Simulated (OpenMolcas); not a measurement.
# A workflow on [AlH3]− (SMILES [AlH3-])

Wanted: the energy (UHF/3-21G), then the energy (CASSCF(3,3)/3-21G), then a single-point energy (CASPT2(3,3)/3-21G), then the energy (SC-NEVPT2(3,3)/3-21G), then a single-point energy (MRCI(3,3)/3-21G) of [AlH3]−. 

Program for the calculation: OpenMolcas 26.06.

### 1 The system as given

[AlH3]−: 4 atoms, total charge -1, spin state doublet. SMILES: `[AlH3-]`. The Al1–H3 distance was set to 3.370 Å, away from the relaxed value. At this shape a bond of the SMILES string is far longer than usual.

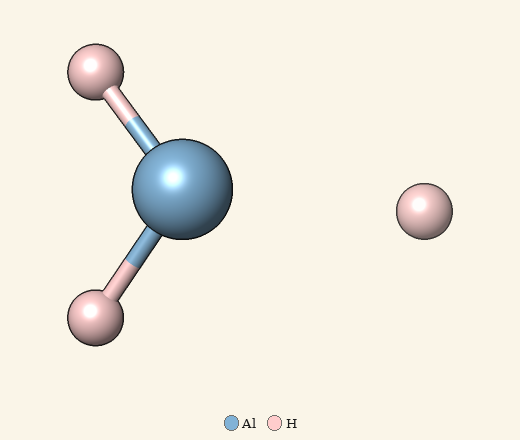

Viewed from a chosen angle; aluminium light blue, hydrogen pink.

### 2 The energy at UHF/3-21G (run 1)

coord.xyz reads:

```xyz
4

Al     1.027961     1.594532    -0.665011
H      1.660941     1.893252     0.866689
H     -1.350110    -0.683860     0.050500
H      2.228271     0.613622    -1.325441
```

step1.inp reads:

```
>>> EXPORT MOLCAS_PRINT=2

&GATEWAY
 BasLib=$CurrDir
 Coord=coord.xyz
 Basis=3-21G
 Group=NoSym

&SEWARD

&SCF
 UHF
 Charge=-1
 Spin=2
 Scramble=0.25
 PrOrbitals=1 1
```

The basis set 3-21G is read from a file made from the Basis Set Exchange's data (not shown).

On the command line:

```sh
$ export MOLCAS_MEM=1860
$ pymolcas step1.inp > step1.log
```

The log of the run:

```text
--- Start Module: gateway ---
[...]
--- Stop Module: gateway /rc=_RC_ALL_IS_WELL_ ---
--- Start Module: seward ---
[...]
      Basis functions           19
--- Stop Module: seward /rc=_RC_ALL_IS_WELL_ ---
[...]
--- Start Module: scf ---
[...]
       Convergence after  19 Iterations
[...]
::    Total SCF energy                               -242.1856507359
[...]
      Total spin, S                                     0.6933125107
[...]
      Total electronic charge=   17.000000
      Total            charge=   -1.000000
[...]
      Dipole Moment (debye):
      Origin of the operator (angstrom)=    1.0097    1.4951   -0.6117
                   X=  7.0929E-01               Y=  8.2914E-01               Z= -2.9764E-01           Total=  1.1310E+00
      Center of Charge (angstrom)
[...]
--- Stop Module: scf /rc=_RC_ALL_IS_WELL_ ---
[...]
```

It took 3.9 s on 1 thread of Intel Xeon Platinum 8488C (Sapphire Rapids), shared host; peak memory 0.37 GiB.

### 3 The energy at CASSCF(3,3)/3-21G (run 2)

coord.xyz is that of step 2.

step2.input reads:

```
&gateway
baslib = $CurrDir
coord = coord.xyz
basis = 3-21G
group = NoSym
&seward
&rasscf
fileorb = $CurrDir/step1.UnaOrb
spin = 2
nactel = 3 0 0
inactive = 7
ras2 = 3
orblisting = Nothing
orbappear = Compact
```

The basis set 3-21G is read from a file made from the Basis Set Exchange's data (not shown).

On the command line:

```sh
$ export MOLCAS_MEM=1860
$ pymolcas step2.input > step2.log
```

The log of the run:

```text
--- Start Module: gateway ---
[...]
--- Stop Module: gateway /rc=_RC_ALL_IS_WELL_ ---
--- Start Module: seward ---
[...]
      Basis functions           19
--- Stop Module: seward /rc=_RC_ALL_IS_WELL_ ---
[...]
--- Start Module: rasscf ---
[...]
      Number of active orbitals                  3
[...]
      Spin quantum number                      0.5
[...]
      Active orbitals                            3
[...]
      Number of CSFs                             8
[...]
      Number of root(s) required                 1
[...]
      Convergence after 12 iterations
[...]
      printout of CI-coefficients larger than  0.05 for root  1
      energy=    -242.198392
      conf/sym  111     Coeff  Weight
             1  2u0  -0.93184 0.86832
             3  20u   0.06057 0.00367
             4  udu  -0.06416 0.00412
             5  02u  -0.18714 0.03502
             7  u02  -0.11699 0.01369
             8  0u2  -0.26802 0.07184
      Natural orbitals and occupation numbers for root  1
      sym 1:   1.765133   1.019780   0.215087
      ************************************************************************************************************************
      *                                                    Final results                                                     *
[...]
::    RASSCF root number  1 Total energy:   -242.19839238
[...]
      Total electronic charge=   17.000000
      Total            charge=   -1.000000
[...]
      Dipole Moment (debye):
      Origin of the operator (angstrom)=    1.0097    1.4951   -0.6117
                   X=  1.3197E+00               Y=  2.6976E+00               Z= -1.2310E+00           Total=  3.2456E+00
      Center of Charge (angstrom)
[...]
--- Stop Module: rasscf /rc=_RC_ALL_IS_WELL_ ---
[...]
```

It took 3.9 s on 1 thread of Intel Xeon Platinum 8488C (Sapphire Rapids), shared host; peak memory 0.37 GiB.

### 4 The energy at CASPT2(3,3)/3-21G (run 3)

coord.xyz is that of step 3.

step3.input reads:

```
* AlH3 CASPT2

&GATEWAY
 BasLib = $CurrDir
 Coord = coord.xyz
 Basis = 3-21G
 Group = NoSym

&SEWARD

&RASSCF
 FileOrb = $CurrDir/step2.RasOrb
 Spin = 2
 Nactel = 3 0 0
 Inactive = 7
 Ras2 = 3
 OrbListing = Nothing
 OrbAppear = Compact

&CASPT2
 Imaginary = 0.1
 Frozen = 5
```

The basis set 3-21G is read from a file made from the Basis Set Exchange's data (not shown).

On the command line:

```sh
$ export MOLCAS_MEM=1860
$ pymolcas step3.input > step3.log
```

The log of the run:

```text
--- Start Module: gateway ---
[...]
--- Stop Module: gateway /rc=_RC_ALL_IS_WELL_ ---
[...]
      Basis functions           19
[...]
--- Start Module: rasscf ---
[...]
      Number of active orbitals                  3
[...]
      Spin quantum number                      0.5
[...]
      Active orbitals                            3
[...]
      Number of CSFs                             8
[...]
      Number of root(s) required                 1
[...]
      Convergence after  4 iterations
[...]
      printout of CI-coefficients larger than  0.05 for root  1
      energy=    -242.198392
      conf/sym  111     Coeff  Weight
             1  2u0  -0.93184 0.86832
             3  20u   0.06057 0.00367
             4  udu  -0.06416 0.00412
             5  02u  -0.18714 0.03502
             7  u02  -0.11699 0.01369
             8  0u2  -0.26802 0.07183
      Natural orbitals and occupation numbers for root  1
      sym 1:   1.765136   1.019780   0.215084
      ************************************************************************************************************************
      *                                                    Final results                                                     *
[...]
::    RASSCF root number  1 Total energy:   -242.19839238
[...]
      Total electronic charge=   17.000000
      Total            charge=   -1.000000
[...]
      Dipole Moment (debye):
      Origin of the operator (angstrom)=    1.0097    1.4951   -0.6117
                   X=  1.3197E+00               Y=  2.6976E+00               Z= -1.2310E+00           Total=  3.2457E+00
      Center of Charge (angstrom)
[...]
--- Stop Module: rasscf /rc=_RC_ALL_IS_WELL_ ---
[...]
--- Start Module: caspt2 ---
[...]
 ###    WARNING: User changed nr of frozen orbitals.                         ###
 ###############################################################################
[...]
      E2 (Variational):          -0.0343504726
      Total energy:            -242.2327428570
[...]
      Reference weight:           0.97896
[...]
::    CASPT2 Root  1     Total energy:   -242.23274286
[...]
--- Stop Module: caspt2 /rc=_RC_ALL_IS_WELL_ ---
[...]
```

Run time: 3.6 s. Hardware: 1 thread of Intel Xeon Platinum 8488C (Sapphire Rapids), shared host; peak memory 0.37 GiB.

### 5 The energy at SC-NEVPT2(3,3)/3-21G (run 4)

coord.xyz is that of step 4.

step4.input reads:

```
&GATEWAY
BasLib=$CurrDir
Coord=coord.xyz
Basis=3-21G
Group=NoSym
&SEWARD
&RASSCF
FileOrb=$CurrDir/step2.RasOrb
Spin=2
Nactel=3 0 0
Inactive=7
Ras2=3
OrbListing=Nothing
OrbAppear=Compact
&CASPT2
SC-NEVPT2
Frozen=5
```

The basis set 3-21G is read from a file made from the Basis Set Exchange's data (not shown).

On the command line:

```sh
$ export MOLCAS_MEM=1860
$ pymolcas step4.input > step4.log
```

The log of the run:

```text
--- Start Module: gateway ---
[...]
--- Stop Module: gateway /rc=_RC_ALL_IS_WELL_ ---
[...]
      Basis functions           19
[...]
--- Start Module: rasscf ---
[...]
      Number of active orbitals                  3
[...]
      Spin quantum number                      0.5
[...]
      Active orbitals                            3
[...]
      Number of CSFs                             8
[...]
      Number of root(s) required                 1
[...]
      Convergence after  4 iterations
[...]
      printout of CI-coefficients larger than  0.05 for root  1
      energy=    -242.198392
      conf/sym  111     Coeff  Weight
             1  2u0  -0.93184 0.86832
             3  20u   0.06057 0.00367
             4  udu  -0.06416 0.00412
             5  02u  -0.18714 0.03502
             7  u02  -0.11699 0.01369
             8  0u2  -0.26802 0.07183
      Natural orbitals and occupation numbers for root  1
      sym 1:   1.765136   1.019780   0.215084
      ************************************************************************************************************************
      *                                                    Final results                                                     *
[...]
::    RASSCF root number  1 Total energy:   -242.19839238
[...]
      Total electronic charge=   17.000000
      Total            charge=   -1.000000
[...]
      Dipole Moment (debye):
      Origin of the operator (angstrom)=    1.0097    1.4951   -0.6117
                   X=  1.3197E+00               Y=  2.6976E+00               Z= -1.2310E+00           Total=  3.2457E+00
      Center of Charge (angstrom)
[...]
--- Stop Module: rasscf /rc=_RC_ALL_IS_WELL_ ---
[...]
--- Start Module: caspt2 ---
[...]
 ###    WARNING: User changed nr of frozen orbitals.                         ###
 ###############################################################################
[...]
      E2 (Variational):          -0.0340631575
[...]
      E2 (Variational):          -0.0340077681
      Total energy:            -242.2324001525
[...]
      Reference weight:           0.97921
[...]
::    SC-NEVPT2 Root  1     Total energy:   -242.23240015
[...]
--- Stop Module: caspt2 /rc=_RC_ALL_IS_WELL_ ---
[...]
```

It took 3.3 s on 1 thread of Intel Xeon Platinum 8488C (Sapphire Rapids), shared host; peak memory 0.37 GiB.

### 6 The energy at MRCI(3,3)/3-21G (run 5)

coord.xyz is that of step 5.

step5.inp reads:

```
&GATEWAY
BasLib=$CurrDir
Coord=coord.xyz
Basis=3-21G
Group=NoSym
&SEWARD
&RASSCF
FileOrb=$CurrDir/step2.RasOrb
Spin=2
Nactel=3 0 0
Inactive=7
Ras2=3
OrbListing=Nothing
OrbAppear=Compact
&MOTRA
LumOrb
Frozen=5
&GUGA
Electrons=7
Spin=2
Inactive=2
Active=3
CIAll=1
&MRCI
SDCI
```

The basis set 3-21G is read from a file made from the Basis Set Exchange's data (not shown).

On the command line:

```sh
$ export MOLCAS_MEM=1860
$ pymolcas step5.inp > step5.log
```

The log of the run:

```text
--- Start Module: gateway ---
[...]
--- Stop Module: gateway /rc=_RC_ALL_IS_WELL_ ---
[...]
      Basis functions           19
[...]
      Number of active orbitals                  3
[...]
      Spin quantum number                      0.5
[...]
      Active orbitals                            3
[...]
      Number of CSFs                             8
[...]
      Number of root(s) required                 1
[...]
      Convergence after  4 iterations
[...]
      printout of CI-coefficients larger than  0.05 for root  1
      energy=    -242.198392
      conf/sym  111     Coeff  Weight
             1  2u0  -0.93184 0.86832
             3  20u   0.06057 0.00367
             4  udu  -0.06416 0.00412
             5  02u  -0.18714 0.03502
             7  u02  -0.11699 0.01369
             8  0u2  -0.26802 0.07183
      Natural orbitals and occupation numbers for root  1
      sym 1:   1.765136   1.019780   0.215084
      ************************************************************************************************************************
      *                                                    Final results                                                     *
[...]
::    RASSCF root number  1 Total energy:   -242.19839238
[...]
      Dipole Moment (debye):
      Origin of the operator (angstrom)=    1.0097    1.4951   -0.6117
                   X=  1.3197E+00               Y=  2.6976E+00               Z= -1.2310E+00           Total=  3.2457E+00
      Center of Charge (angstrom)
[...]
      *** WARNING: Default frozen orbitals is overwritten by user input.
      *** Default values:   2
[...]
--- Start Module: guga ---
[...]
--- Stop Module: guga /rc=_RC_ALL_IS_WELL_ ---
--- Start Module: mrci ---
[...]
       (But an ACPF correction will be computed)
       USE THE DEFAULT ACPF G-VALUE GFAC=  0.28571428571428570
[...]
                      CI ENERGY:  -242.24736864
[...]
                ACPF CORRECTION:    -0.00172414
[...]
      Total electronic charge=   17.000000
      Total            charge=   -1.000000
[...]
     ACPF CORRECTION:     -0.00172414
[...]
  CI State   1     Total energy:   -242.24736864     QDav:     -0.00244827     QACPF:     -0.00172414
[...]
--- Stop Module: mrci /rc=_RC_ALL_IS_WELL_ ---
[...]
```

Wall time 3.3 s (1 thread of Intel Xeon Platinum 8488C (Sapphire Rapids), shared host); peak memory 0.37 GiB.

### 7 Results

```
                                            quantity          value
                      run 1, UHF/3-21G: total energy  -242.18565 Eh
run 1, UHF/3-21G: HOMO energy (highest over α and β)       -0.95 eV
 run 1, UHF/3-21G: LUMO energy (lowest over α and β)        5.94 eV
                              run 1, UHF/3-21G: ⟨S²⟩          1.174
              run 2, CASSCF(3,3)/3-21G: total energy  -242.19839 Eh
              run 3, CASPT2(3,3)/3-21G: total energy  -242.23274 Eh
           run 4, SC-NEVPT2(3,3)/3-21G: total energy  -242.23240 Eh
                run 5, MRCI(3,3)/3-21G: total energy  -242.24737 Eh
```

In words: ⟨S²⟩ (run 1, UHF/3-21G) is 1.17 where a pure doublet has 0.75: the reference is spin-contaminated. Mulliken charges (run 1, UHF/3-21G) run from -0.34 on H2 to -0.08 on H3; they depend strongly on the basis. Mulliken charges (run 3, CASPT2(3,3)/3-21G) of the CASSCF density run from -0.31 on H2 to -0.18 on H3. Mulliken charges (run 5, MRCI(3,3)/3-21G) of the CASSCF density run from -0.31 on H2 to -0.18 on H3.
